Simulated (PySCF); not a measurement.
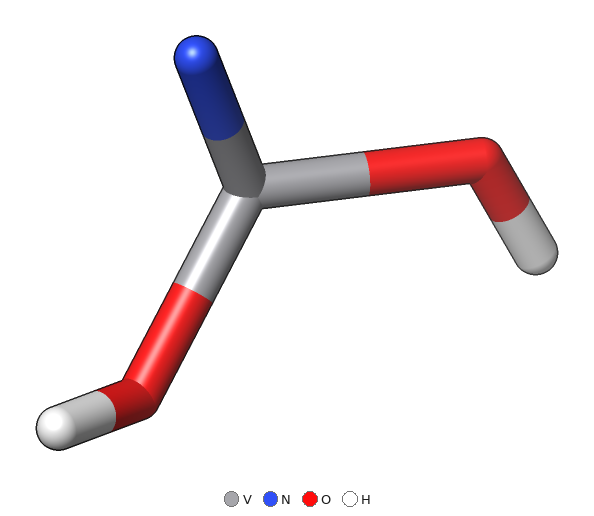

The picture shows a molecular structure as a stick model. Every bond is drawn as one stick, whatever its order.

The species is neutral and a spin singlet. The geometry was computed by an optimisation with PBE0/def2-SVP.

**Count the atoms of each element.**

H2NO2V, 6 atoms: 2 hydrogen, 1 nitrogen, 2 oxygen and 1 vanadium.

**Which point group does it belong to?**

C1.

**Count the bonded pairs by element.**

2 O–H, 2 O–V, 1 N–V. Sticks follow a distance rule.

**How many sets of symmetry-equivalent atoms are there?**

6: 1 V, 1 N, 1 O, 1 O, 1 H, 1 H.

The parts below concern this one geometry. Atoms keep their numbers from picture to picture.

### Bond orders

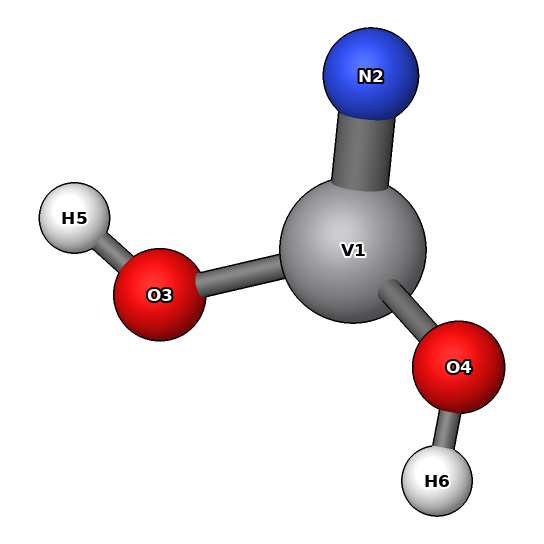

The thickness of each stick grows with its Mayer bond order. Computed with PBE0/def2-SVP (PySCF 2.14.0).

List the Mayer bond orders of V1–N2, V1–O3, V1–O4, O3–H5, O4–H6.

```
 bond  Mayer order  length (Å)
V1–N2         2.91       1.507
V1–O3         1.12       1.773
V1–O4         1.07       1.797
O3–H5         0.95       0.963
O4–H6         0.95       0.967
```

### Vibrations

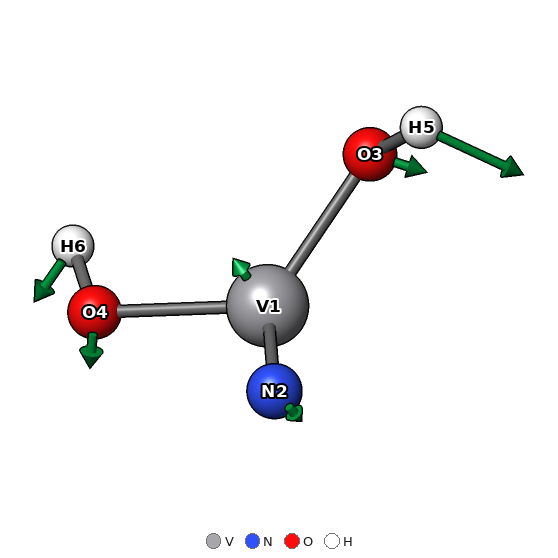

The arrows show one normal mode. Harmonic vibrations computed with RKS-based PBE0, V def2-SVP, N def2-SVP, O def2-SVP, H def2-SVP; non-relativistic; density fitting (PySCF 2.14.0) at a stationary point of the same level.

**Estimate its harmonic wavenumber.**

105 cm⁻¹, symmetry a in C1, infrared intensity 34 km/mol; it is mode 1 of 12 counted from the lowest.

### Dipole moment

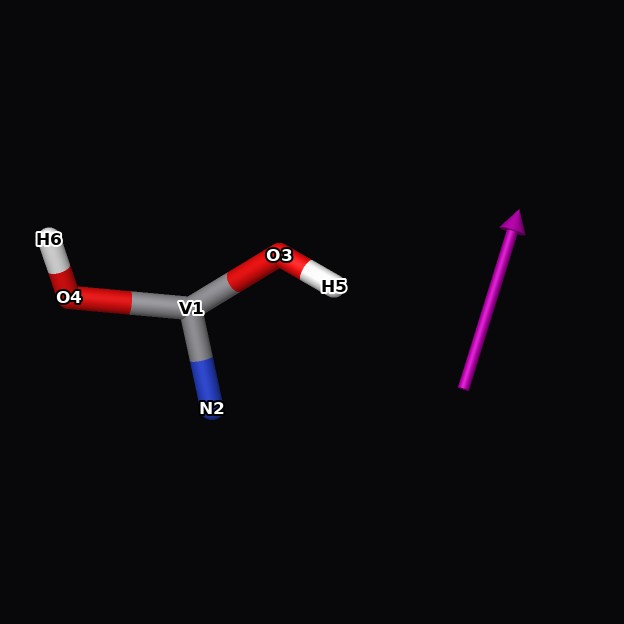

The arrow beside the molecule shows the direction of the dipole moment, from the negative to the positive end (its length means nothing). Method: RKS-based PBE0, V def2-SVP, N def2-SVP, O def2-SVP, H def2-SVP; non-relativistic; density fitting (PySCF 2.14.0).

**Estimate the dipole moment.**

3.43 D; it points from the side of N2 to the side of O3 (the outermost atoms at the two ends).

This isn't the lowest structure that the search found: a singlet minimum of Cs symmetry lies 23 kJ/mol lower at the level of the geometry.

One of the runs behind this, made with PySCF (6 atoms in its input), took 2.2 min of wall time on 4 threads (processor not recorded).
